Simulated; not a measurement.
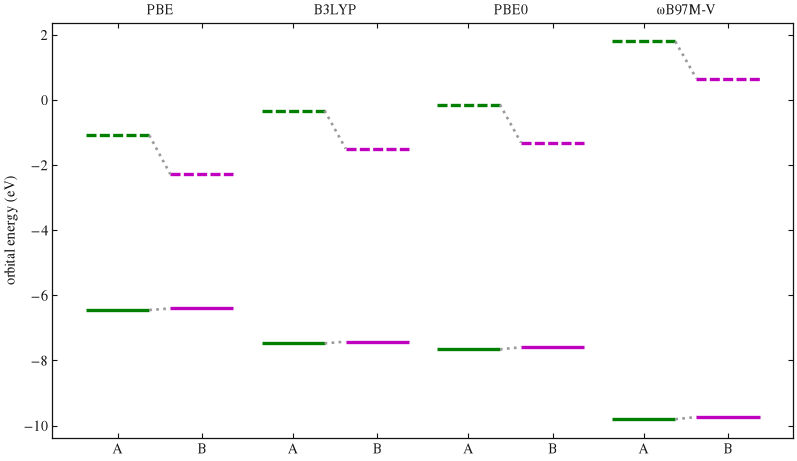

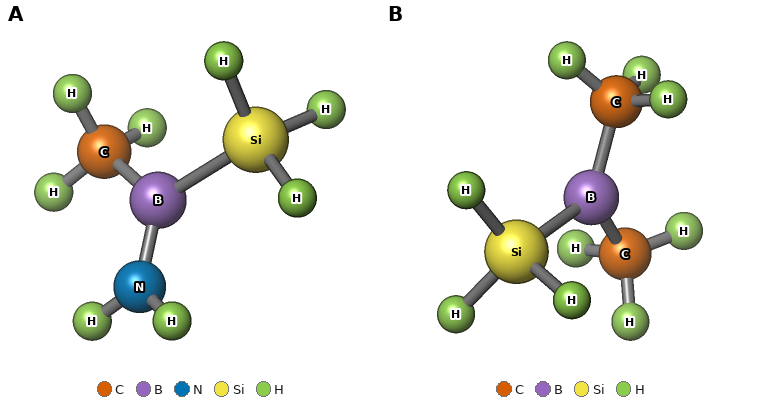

One change: A, CH₈BNSi (SMILES CB(N)[SiH3]), becomes B, C₂H₉BSi (SMILES CB(C)[SiH3]). NH₂ on B is replaced by CH₃. HOMO (solid) and LUMO (dashed) computed in def2-TZVPP at PBE0-D4/def2-TZVP geometries, both minima by their frequencies, gas phase. Empty levels above zero depend strongly on the basis.

### What does the change do to HOMO and LUMO?

PBE: the HOMO rises by 0.05 eV, the LUMO falls by 1.19 eV, and the separation goes from 5.36 to 4.12 eV. B3LYP: the HOMO rises by 0.05 eV, the LUMO falls by 1.17 eV, and the separation goes from 7.15 to 5.93 eV. PBE0: the HOMO rises by 0.06 eV, the LUMO falls by 1.17 eV, and the separation goes from 7.51 to 6.28 eV. ωB97M-V: the HOMO rises by 0.07 eV, the LUMO falls by 1.14 eV, and the separation goes from 11.60 to 10.39 eV.

### Do the functionals agree on the effect?

They agree on the direction for both levels; the HOMO shift lies between 0.05 and 0.07 eV and the LUMO shift between −1.19 and −1.14 eV, while the separations themselves differ by up to 6.3 eV between functionals.
